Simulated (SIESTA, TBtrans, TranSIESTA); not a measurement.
# Transport through 5 layers of Pt in Ni(100), on the host's in-plane sites, part 2 of 3

Aim: the magnetoresistance of 5 layers of Pt in Ni(100), on the host's in-plane sites. The current runs along the third cell vector; the first and last atoms are layers of the leads.

SIESTA 5.4.2, TranSIESTA 5.4.2 and TBtrans 5.4.2; PBE, numerical atomic orbitals (SZP), PseudoDojo norm-conserving files converted to PSML; Green functions with half-infinite leads (the session's first sound run).

So far. Step 2 (One principal layer of the lead): SIESTA lists orbital radii in bohr. The longest on the lead's atoms, 6.17 bohr, is 3.26 Å, so two such orbitals overlap up to 6.53 Å; the nearest atoms of layers two apart are 8.97 Å apart. The projectors of the pseudopotentials let the Hamiltonian reach a little farther than the overlap.

## Step 3: Self-consistent junction, 0 V, case parallel

This step: PBE, numerical atomic orbitals (SZP), PseudoDojo norm-conserving files converted to PSML; open system by non-equilibrium Green functions (TranSIESTA 5.4.2).

The scattering region is made self-consistent with the leads attached; the density comes from a contour in the complex plane, and the charge is free to flow in or out.

Contents of DEV.fdf:

```
SystemLabel DEV
NumberOfAtoms 18
NumberOfSpecies 2
%block ChemicalSpeciesLabel
  1 28 Ni
  2 78 Pt
%endblock ChemicalSpeciesLabel
LatticeConstant 1.0 Ang
%block LatticeVectors
  2.489016 0.000000 0.000000
  0.000000 2.489016 0.000000
  0.000000 0.000000 35.504849
%endblock LatticeVectors
AtomicCoordinatesFormat Ang
%block AtomicCoordinatesAndAtomicSpecies
  0.000000 0.000000 0.880000 1
  1.244508 1.244508 2.640000 1
  0.000000 0.000000 4.400000 1
  1.244508 1.244508 6.160000 1
  0.000000 0.000000 7.920000 1
  1.244508 1.244508 9.680000 1
  0.000000 0.000000 11.822485 2
  1.244508 1.244508 14.347455 2
  0.000000 0.000000 16.872425 2
  1.244508 1.244508 19.397394 2
  0.000000 0.000000 21.922364 2
  1.244508 1.244508 24.064849 1
  0.000000 0.000000 25.824849 1
  1.244508 1.244508 27.584849 1
  0.000000 0.000000 29.344849 1
  1.244508 1.244508 31.104849 1
  0.000000 0.000000 32.864849 1
  1.244508 1.244508 34.624849 1
%endblock AtomicCoordinatesAndAtomicSpecies
%block DM.InitSpin
  1 0.70
  2 0.70
  3 0.70
  4 0.70
  5 0.70
  6 0.70
  12 0.70
  13 0.70
  14 0.70
  15 0.70
  16 0.70
  17 0.70
  18 0.70
%endblock DM.InitSpin
XC.Functional GGA
XC.Authors PBE
PAO.BasisSize SZP
PAO.EnergyShift 0.01 Ry
PAO.SplitNorm 0.15
Mesh.Cutoff 300 Ry
ElectronicTemperature 300 K
Spin polarized
MaxSCFIterations 200
SCF.MustConverge true
SCF.DM.Tolerance 0.002
SCF.H.Tolerance 0.03 eV
TS.SCF.DM.Tolerance 0.0001
TS.SCF.H.Tolerance 2.205e-04 Ry
SCF.Mixer.Method Pulay
SCF.Mixer.Weight 0.05
SCF.Mixer.History 10
WriteMullikenPop 1
%block kgrid.MonkhorstPack
  10 0 0 0.0
  0 10 0 0.0
  0 0 2 0.0
%endblock kgrid.MonkhorstPack
%block TS.Elecs
  Left
  Right
%endblock TS.Elecs
%block TS.Elec.Left
  HS ELEC.TSHS
  DM-init bulk
  chemical-potential Left
  semi-inf-direction -A3
  electrode-position 1
  bulk true
  Eta 0.0001 eV
  Out-of-core true
  tbt.Out-of-core false
%endblock TS.Elec.Left
%block TS.Elec.Right
  HS ELEC.TSHS
  DM-init bulk
  chemical-potential Right
  semi-inf-direction +A3
  electrode-position end -1
  bulk true
  Eta 0.0001 eV
  Out-of-core true
  tbt.Out-of-core false
%endblock TS.Elec.Right
%block TS.ChemPots
  Left
  Right
%endblock TS.ChemPots
%block TS.ChemPot.Left
  mu V/2
  contour.eq
    begin
      C-Left
      T-Left
    end
%endblock TS.ChemPot.Left
%block TS.Contour.C-Left
  part circle
  from -130.0 eV + V/2 to -10 kT + V/2
  points 40
  method g-legendre
%endblock TS.Contour.C-Left
%block TS.Contour.T-Left
  part tail
  from prev to inf
  points 10
  method g-fermi
%endblock TS.Contour.T-Left
%block TS.ChemPot.Right
  mu -V/2
  contour.eq
    begin
      C-Right
      T-Right
    end
%endblock TS.ChemPot.Right
%block TS.Contour.C-Right
  part circle
  from -130.0 eV - V/2 to -10 kT - V/2
  points 40
  method g-legendre
%endblock TS.Contour.C-Right
%block TS.Contour.T-Right
  part tail
  from prev to inf
  points 10
  method g-fermi
%endblock TS.Contour.T-Right
TS.Elecs.Neglect.Principal true
TS.Contours.Eq.Pole 2.5 eV
%block TS.Contours.nEq
  neq
%endblock TS.Contours.nEq
%block TS.Contour.nEq.neq
  part line
  from -|V|/2 - 5 kT to |V|/2 + 5 kT
  delta 0.02 eV
  method mid-rule
%endblock TS.Contour.nEq.neq
Diag.ParallelOverK true
SaveElectrostaticPotential true
DM.UseSaveDM true
SolutionMethod transiesta
TS.Voltage 0 eV
TS.SCF.dQ.Converge false
TS.Contours.nEq.Eta 0.005 eV
```

The run is started by

```
$ OMP_NUM_THREADS=1 mpirun -n 4 siesta DEV.fdf > parallel.scf0.out
```

Log:

```text
[set-up: chosen lines alone; mixer, timer, moment and ruler lines and repeats of a warning are left out throughout]
                           *  WELCOME TO SIESTA  *
reinit: Reading from file DEV.fdf
reinit: System Label: DEV
Semicore shell(s) with  8 electrons included in the valence for Ni
Semicore shell(s) with  8 electrons included in the valence for Pt
# WARNING: This information might be incomplete!
siesta: System type = bulk
initatomlists: Number of atoms, orbitals, and projectors:     18   234   394
redata: Spin configuration                          = collinear
redata: Mesh Cutoff                                 =   300.0000 Ry
redata: Max. number of SCF Iter                     =      200
Total number of electrons:   324.000000
siesta: k-grid: Number of k-points = 116
Electrode: Left has very few k-points in the semi-infinite direction, at least 20 is recommended.
ts: Voltage                                         =    0.0000 Volts
ts: Electronic temperature                          =  300.000000 K
ts: Solution method                                 =    BTD
ts:           >> Electrodes <<
ts: >> Left
ts:   Semi-infinite direction for electrode         = negative wrt. E3
ts:   Chemical shift                                =    0.000000 eV
ts:   Electronic temperature                        =  300.000000 K
ts:   Bulk H, S in electrode region                 =    T
ts: >> Right
ts:   Semi-infinite direction for electrode         = positive wrt. E3
ts:   Chemical shift                                =    0.000000 eV
ts:   Electronic temperature                        =  300.000000 K
ts:   Bulk H, S in electrode region                 =    T
ts:            >> Residual contour <<
ts:    Number of poles                              =   16
ts:          >> Equilibrium contour <<
 Left principal cell is perfect!
 Right principal cell is perfect!
Attempting to read DM, EDM from TSDE file... Failed...
Attempting to read DM from file... Failed...
transiesta: Initialization run using siesta
InitMesh: MESH = 30 x 30 x 384 = 345600
InitMesh: Mesh cutoff (required, used) =   300.000   323.288 Ry
[...]
iscf     Eharris(eV)        E_KS(eV)     FreeEng(eV)     dDmax    Ef(eV) dHmax(eV)
   scf:    1   -71613.757269   -75262.817709   -75262.885326  0.908056 -0.660795845.498340
   scf:    2   367499.602341    61809.882582    61809.858852  6.766570 -8.108611**********
   scf:    3   -83567.537370   -68448.790352   -68448.837677  6.635788  0.985949**********
   scf:    4   -78442.778373   -75834.283344   -75834.342605  0.601156 -1.594620692.594406
   scf:    5   -76015.238038   -75978.110534   -75978.165779  0.207775 -1.541701648.049308
   scf:    6   -76819.196545   -76430.696357   -76430.740156  0.049712 -1.489426490.746758
   scf:    7   -76625.677513   -76530.621990   -76530.663770  0.012227 -1.476437450.900892
   scf:    8   -49497.361932   -69234.556404   -69234.582884  0.704172 -1.370213**********
   scf:    9   -71523.854046   -70403.612138   -70403.639244  0.054452 -1.440016**********
   scf:   10   -58759.643453   -64980.801764   -64980.825056  0.135648 -0.837093**********
   scf:   11   -73863.317736   -69725.781053   -69725.803156  0.124532 -1.849230**********
   scf:   12   -54685.501202   -73004.768135   -73004.846085  0.755533 -2.438889**********
[... 71 further cycles ...]
ts-scf:    5   -88604.427423   -88604.791051   -88604.791051  0.009000 -3.235725  3.953009
ts-q:         D        E1        C1        E2        C2         dQ    Qup-Qdn
ts-q:   179.761    71.762     0.249    71.762     0.236  0.807E-02  0.976E+01
ts-scf:    6   -88604.516915   -88604.690345   -88604.690345  0.003786 -3.235725  1.164964
ts-q:   179.762    71.762     0.247    71.762     0.236  0.692E-02  0.975E+01
ts-scf:    7   -88604.644839   -88604.670291   -88604.670291  0.000913 -3.235725  0.476121
ts-q:   179.758    71.762     0.245    71.762     0.237  0.204E-02  0.976E+01
ts-scf:    8   -88604.630865   -88604.652664   -88604.652664  0.000633 -3.235725  0.101826
ts-q:   179.757    71.762     0.243    71.762     0.237 -0.351E-04  0.976E+01
ts-scf:    9   -88604.600040   -88604.627089   -88604.627089  0.000188 -3.235725  0.068667
ts-q:   179.757    71.762     0.243    71.762     0.237 -0.411E-03  0.976E+01
ts-scf:   10   -88604.637542   -88604.632443   -88604.632443  0.000080 -3.235725  0.053567
ts-q:   179.757    71.762     0.243    71.762     0.237 -0.240E-03  0.976E+01
ts-scf:   11   -88604.646989   -88604.639662   -88604.639662  0.000049 -3.235725  0.048817
ts-q:   179.757    71.762     0.243    71.762     0.237 -0.272E-03  0.976E+01
ts-scf:   12   -88604.706808   -88604.673249   -88604.673249  0.000131 -3.235725  0.029358
ts-q:   179.757    71.762     0.244    71.762     0.237  0.184E-03  0.976E+01
ts-scf:   13   -88604.732468   -88604.702717   -88604.702717  0.000113 -3.235725  0.019509
ts-q:   179.757    71.762     0.244    71.762     0.237  0.487E-03  0.976E+01
ts-scf:   14   -88604.721369   -88604.711948   -88604.711948  0.000032 -3.235725  0.011446
ts-q:   179.757    71.762     0.244    71.762     0.237  0.512E-03  0.976E+01
ts-scf:   15   -88604.720102   -88604.716017   -88604.716017  0.000046 -3.235725  0.011717
ts-q:   179.757    71.762     0.244    71.762     0.237  0.625E-03  0.976E+01
ts-scf:   16   -88604.725262   -88604.720604   -88604.720604  0.000039 -3.235725  0.002676
SCF Convergence by DM+H criterion
max |DM_out - DM_in|         :     0.0000388996
max |H_out - H_in|      (eV) :     0.0026756948
     Q(TS) - Q(dev)          :     0.0006253828
SCF cycle converged after 16 iterations
[...]
siesta: E_KS(eV) =           -77089.9733
[...]
Max    0.601923    constrained
[...]
Max    0.601923    constrained
[...]
transiesta: Charge distribution, target =    324.00000
Total charge                  [Q]  :    166.88098    157.11964    324.00063
Device                        [D]  :     91.89565     87.86141
Left                          [E1] :    37.30907     34.45331
Left                 / device [C1] :     0.12468      0.11924
Right                         [E2] :    37.30907     34.45331
Right                / device [C2] :     0.12124      0.11603
Other                         [O]  :      0.12126      0.11636
Excess charge                [dQ]  :  6.25383E-04
[...]
siesta: Final energy (eV):
siesta:  Band Struct. =  -11724.605585
siesta:       Kinetic =   33320.519048
siesta:       Hartree =   46421.474999
siesta:         Edftu =       0.000000
siesta:       Eso     =       0.000000
siesta:    Ext. field =       0.000000
siesta:         Exch. =  -10256.380862
siesta:         Corr. =    -588.140704
siesta:     Bulk bias =       0.000000
siesta:   Exch.-corr. =  -10844.521566
siesta:  Ion-electron = -127676.451217
siesta:       Ion-ion =  -18310.994543
siesta:       Ekinion =       0.000000
siesta: D3 dispersion =       0.000000
siesta:         Total =  -77089.973279
ts:         E-dN  =       0.000000
ts:     Band Stru =   -6361.548120
ts:       Kinetic =   15946.200351
ts:      Ion-elec = -121816.879845
ts:         Total =  -88604.720604
siesta:         Fermi =      -3.235725
siesta: Atomic forces (eV/Ang):
siesta:      1   -0.000000    0.000000   -0.001258
siesta:      2   -0.000000    0.000000   -0.002726
siesta:      3   -0.000000   -0.000000   -0.052943
siesta:      4   -0.000000    0.000000    0.179729
siesta:      5    0.000000   -0.000000   -0.100414
siesta:      6   -0.000000   -0.000000    0.594741
siesta:      7    0.000000    0.000000    0.256071
siesta:      8   -0.000000    0.000000   -0.014420
siesta:      9   -0.000000    0.000000    0.000193
siesta:     10   -0.000000    0.000000    0.016116
siesta:     11    0.000000    0.000000   -0.256173
siesta:     12   -0.000000   -0.000000   -0.601923
siesta:     13    0.000000   -0.000000   -0.015939
siesta:     14    0.000000   -0.000000    0.040577
siesta:     15    0.000000    0.000000   -0.064914
siesta:     16   -0.000000   -0.000000    0.019911
siesta:     17    0.000000    0.000000    0.002651
siesta:     18   -0.000000    0.000000    0.001527
siesta: ----------------------------------------
siesta:    Tot    0.000000   -0.000000    0.000807
[...]
WARNING: BASIS_ENTHALPY and BASIS_HARRIS_ENTHALPY files are deprecated. They will be removed in future releases.
[...]
Mulliken Atomic Populations:
Atom #   charge [q] valence [e]      Sz [e]  Species
     1     0.000000   18.000000    0.715168  Ni
     2    -0.000001   18.000001    0.715167  Ni
     3    -0.000362   18.000362    0.715209  Ni
     4    -0.002786   18.002786    0.715399  Ni
     5    -0.076517   18.076517    0.763130  Ni
     6     0.176780   17.823220    0.776395  Ni
     7    -0.105334   18.105334    0.104319  Pt
     8     0.008093   17.991907    0.018465  Pt
     9    -0.000364   18.000364    0.007858  Pt
    10     0.008081   17.991919    0.018504  Pt
    11    -0.105280   18.105280    0.104239  Pt
    12     0.177555   17.822445    0.775738  Ni
    13    -0.074464   18.074464    0.758394  Ni
    14    -0.006203   18.006203    0.712532  Ni
    15     0.000406   17.999594    0.715421  Ni
    16    -0.000228   18.000228    0.715066  Ni
    17    -0.000002   18.000002    0.715168  Ni
    18    -0.000000   18.000000    0.715168  Ni
-------------------------------------------
 Total    -0.000625                9.761339
[...]
Job completed
Job completed
```

Run time: 7 min. Hardware: 4 MPI ranks of Arm Neoverse V2, shared host; peak memory 0.9 GiB.

This step gave:

| Item | Value |
| --- | --- |
| orbitals | 234 |
| excess charge of the open region | 6.25e-4 e |

Mulliken moment by atom:

```tsv
atom	Mulliken moment (μB)
Ni1	0.716
Ni2	0.716
Ni3	0.715
Ni4	0.715
Ni5	0.763
Ni6	0.777
Pt7	0.104
Pt8	0.018
Pt9	0.008
Pt10	0.018
Pt11	0.104
Ni12	0.776
Ni13	0.758
Ni14	0.712
Ni15	0.716
Ni16	0.715
Ni17	0.716
Ni18	0.716
```

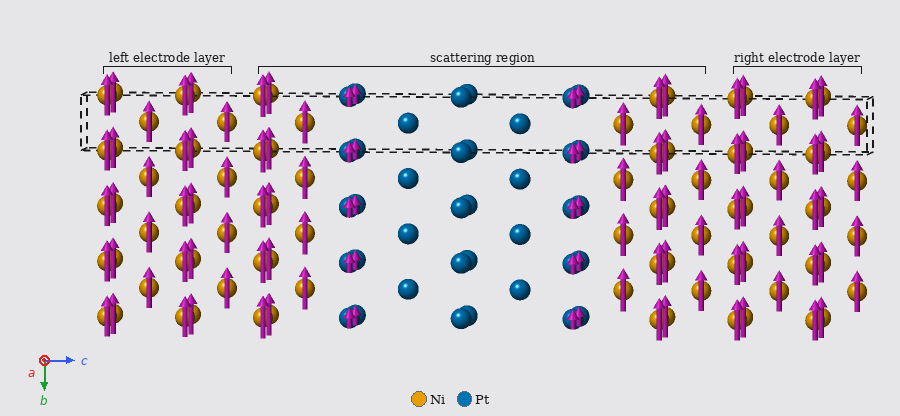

Mulliken moment as arrows, the longest 0.777 μB. Up and down stand for the sign. Arrows give size and sign along the axis of quantisation, drawn up and down the page. Each arrow also spans its atom, so small moments look longer than they are. 1×4×1 cells are drawn. Some periodic images of atoms are drawn too.

The open region is not held to a fixed charge; it ends 6.3e-4 electron over neutrality, which is small.

## Step 4: Transmission at zero bias, case parallel

This step: PBE, numerical atomic orbitals (SZP), PseudoDojo norm-conserving files converted to PSML; open system by non-equilibrium Green functions (TBtrans 5.4.2).

With the Hamiltonian fixed, the transmission follows on an energy grid along the real axis; no further self-consistency is needed.

Contents of TBT.fdf:

```
TS.Voltage 0 eV
%block TBT.k
  20 0 0 0.0
  0 20 0 0.0
  0 0 1 0.0
%endblock TBT.k
%block TBT.Contour.line
  from -1.02 eV to 1.02 eV
  delta 0.04 eV
  method mid-rule
%endblock TBT.Contour.line
TBT.T.Bulk true
TBT.DOS.Gf true
TBT.T.Eig 0
TBT.Elecs.Eta 0.0001 eV
%include DEV.fdf
```

The run is started by

```
$ OMP_NUM_THREADS=1 mpirun -n 4 tbtrans TBT.fdf > parallel.tbt0.out
```

Log:

```text
[set-up: chosen lines alone; mixer, timer, moment and ruler lines and repeats of a warning are left out throughout]
                           *  WELCOME TO TBtrans  *
reinit: Reading from file TBT.fdf
reinit: System Label: DEV
tbt: Number of transport k-points = 202
tbt: Electronic temperature (reference)             =  300.0000 K
tbt: No applied bias
tbt:           >> Electrodes <<
tbt: >> Left
tbt:   Chemical shift                               =    0.000000 eV
tbt:   Electronic temperature                       =  300.000000 K
tbt:   Electrode self-energy imaginary Eta          =  0.1000E-03 eV
tbt: >> Right
tbt:   Chemical shift                               =    0.000000 eV
tbt:   Electronic temperature                       =  300.000000 K
tbt:   Electrode self-energy imaginary Eta          =  0.1000E-03 eV
ts:              >> TBtrans contour <<
 Left principal cell is perfect!
 Right principal cell is perfect!
Region (10): [A]-device
  [ 5 -- 14 ]
  [ 1 -- 4 ]
  [ 5 -- 7 ]
  [ 15 -- 18 ]
  [ 11 -- 14 ]
Region (4): [TRI] device region
tbt: [memory] sum of electrode and sparse: 4.015 MB
tbt: Estimated file size of DEV.TBT_UP.nc: 9.324 MB
[...]
Currents (ensure entire Fermi function window):
Left -> Right, V [V] / I [A]:  0.00000     V /  0.00000     A
Left -> Right, V [V] / P [W]:  0.00000     V /  0.00000     W
[...]
tbt: Estimated file size of DEV.TBT_DN.nc: 9.324 MB
[...]
Currents (ensure entire Fermi function window):
Left -> Right, V [V] / I [A]:  0.00000     V /  0.00000     A
Left -> Right, V [V] / P [W]:  0.00000     V /  0.00000     W
```

Run time: 90 s. Hardware: 4 MPI ranks; peak memory 0.26 GiB.

Numbers from this step:

```yaml
transmission_of_spin_up: 0.5137
transmission_of_spin_down: 0.7934
open_channels_spin_up: 0.8521
open_channels_spin_down: 2.166
conductance: 0.6652 G₀
conductance_per_area: 8.32e14 S/m²
```

Each spin. Transmission against energy, zero at the Fermi level:

```tsv
energy (eV)	up	down
-1.000	0.921	0.595
-0.920	1.00	0.602
-0.800	1.04	0.618
-0.760	1.04	0.594
-0.720	1.03	0.635
-0.600	0.549	0.730
-0.560	0.492	0.757
-0.520	0.468	0.722
-0.400	0.460	0.661
-0.320	0.460	0.747
-0.200	0.494	0.760
-0.120	0.521	0.831
-0.040	0.521	0.832
0.000	0.514	0.793
0.120	0.569	0.743
0.200	0.587	0.700
0.320	0.571	0.678
0.400	0.583	0.670
0.480	0.597	0.660
0.600	0.595	0.665
0.720	0.589	0.669
0.800	0.582	0.677
0.880	0.586	0.676
1.000	0.610	0.660
```

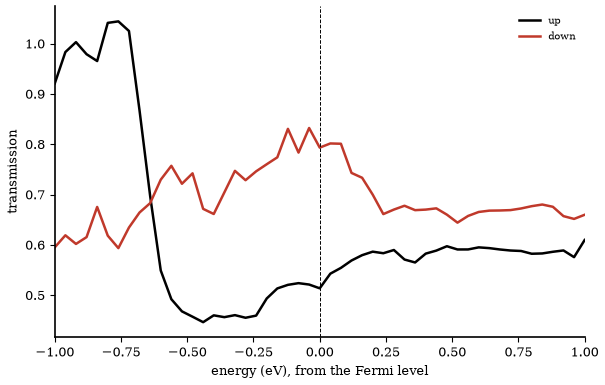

Transmission, plotted against energy.

At the mean Fermi level; k in fractions of b1, b2. Transmission by k, spin up, the first 40 of 202 rows:

```tsv
k1	k2	weight	t
-0.45	0	0.005	1.462
-0.4	0	0.005	0.9271
-0.35	0	0.005	0.9997
-0.3	0	0.005	0.9995
-0.25	0	0.005	0.987
-0.2	0	0.005	0.9374
-0.15	0	0.005	0.8507
-0.1	0	0.005	0.8479
-0.05	0	0.005	0.6596
0	0	0.0025	0.03728
0.5	0	0.0025	1.895
-0.45	0.05	0.005	0.211
-0.4	0.05	0.005	0.973
-0.35	0.05	0.005	0.9459
-0.3	0.05	0.005	0.2628
-0.25	0.05	0.005	0.4521
-0.2	0.05	0.005	0.2847
-0.15	0.05	0.005	0.5974
-0.1	0.05	0.005	0.6483
-0.05	0.05	0.005	0.9109
0	0.05	0.005	0.6596
0.05	0.05	0.005	0.9109
0.1	0.05	0.005	0.6483
0.15	0.05	0.005	0.5974
0.2	0.05	0.005	0.2847
0.25	0.05	0.005	0.4521
0.3	0.05	0.005	0.2628
0.35	0.05	0.005	0.9459
0.4	0.05	0.005	0.973
0.45	0.05	0.005	0.211
0.5	0.05	0.005	0.06014
-0.45	0.1	0.005	0.008597
-0.4	0.1	0.005	0.1362
-0.35	0.1	0.005	0.9621
-0.3	0.1	0.005	0.9041
-0.25	0.1	0.005	0.8802
-0.2	0.1	0.005	0.878
-0.15	0.1	0.005	0.8634
-0.1	0.1	0.005	0.8689
-0.05	0.1	0.005	0.6483
```

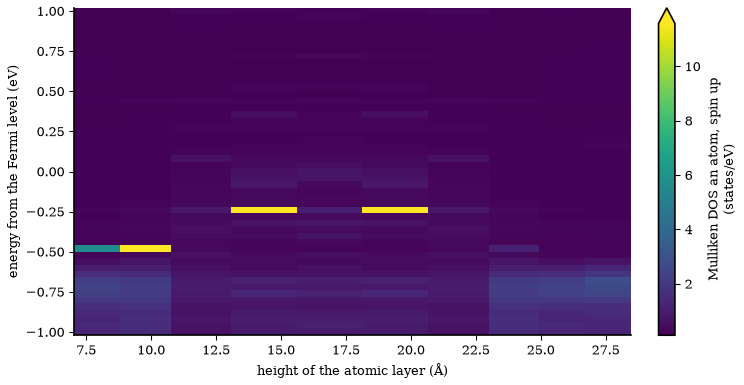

Mulliken DOS an atom, spin up over height of the atomic layer and energy from the Fermi level.

At the mean Fermi level; k in fractions of b1, b2. Transmission by k, spin down, the first 40 of 202 rows:

```tsv
k1	k2	weight	t
-0.45	0	0.005	0.009822
-0.4	0	0.005	0.3883
-0.35	0	0.005	1.611
-0.3	0	0.005	1.837
-0.25	0	0.005	1.763
-0.2	0	0.005	1.777
-0.15	0	0.005	1.992
-0.1	0	0.005	1.184
-0.05	0	0.005	1.479
0	0	0.0025	1.617
0.5	0	0.0025	0.004971
-0.45	0.05	0.005	1.797
-0.4	0.05	0.005	0.9125
-0.35	0.05	0.005	1.483
-0.3	0.05	0.005	1.895
-0.25	0.05	0.005	1.868
-0.2	0.05	0.005	1.842
-0.15	0.05	0.005	1.895
-0.1	0.05	0.005	0.7969
-0.05	0.05	0.005	1.87
0	0.05	0.005	1.479
0.05	0.05	0.005	1.87
0.1	0.05	0.005	0.7969
0.15	0.05	0.005	1.895
0.2	0.05	0.005	1.842
0.25	0.05	0.005	1.868
0.3	0.05	0.005	1.895
0.35	0.05	0.005	1.483
0.4	0.05	0.005	0.9125
0.45	0.05	0.005	1.797
0.5	0.05	0.005	1.992
-0.45	0.1	0.005	1.255
-0.4	0.1	0.005	0.452
-0.35	0.1	0.005	0.9057
-0.3	0.1	0.005	0.9994
-0.25	0.1	0.005	1.014
-0.2	0.1	0.005	1.03
-0.15	0.1	0.005	1.053
-0.1	0.1	0.005	1.143
-0.05	0.1	0.005	0.7969
```

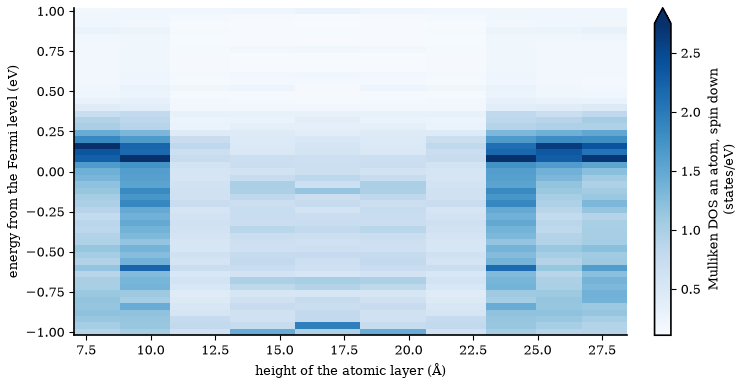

Mulliken DOS an atom, spin down over height of the atomic layer and energy from the Fermi level.

Each spin. The open channels of the lead by energy, zero at the Fermi level:

```tsv
energy (eV)	up	down
-1.000	2.12	1.52
-0.920	2.19	1.86
-0.800	2.38	1.84
-0.720	2.52	1.86
-0.600	1.46	1.79
-0.520	0.693	1.78
-0.400	0.832	1.73
-0.320	0.782	1.70
-0.200	0.812	2.01
-0.120	0.812	1.94
0.000	0.852	2.17
0.120	0.852	2.21
0.200	0.842	1.78
0.320	0.882	1.26
0.400	0.902	0.961
0.480	0.922	0.812
0.600	0.942	0.852
0.720	0.942	0.852
0.800	0.912	0.852
0.880	0.892	0.912
1.000	0.942	0.942
```

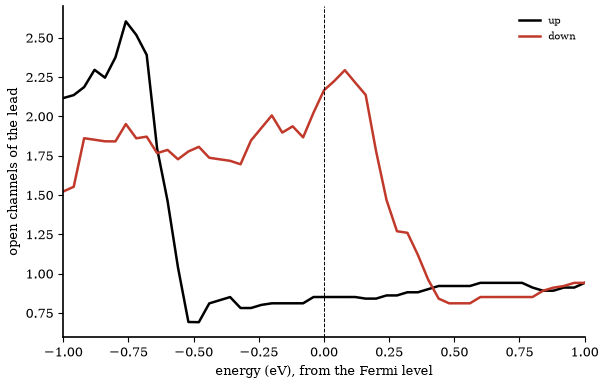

Open channels of the lead, plotted against energy.

The conductance is 0.665 G0. By hand: With G0 = 2e²/h = 77.48 µS, G = 0.665 × 77.48 µS = 51.5 µS, a resistance of 19.4 kΩ a cell. Per area that is a resistance of 0.00120 Ω µm².

[end of part 2 of 3]

[Logs are printed without paths, hosts, clocks, repeated set-up lines and the standing remarks that a program may print on its own settings, such as how far it seeks lower states.]

[Hosts, paths, dates, database ids (printed as entryN), source tags and the programs' standing remarks are cut or masked in the printed files.]

[The hand estimate by Mott's formula is printed only where it lies within 25 % of the full integral.]
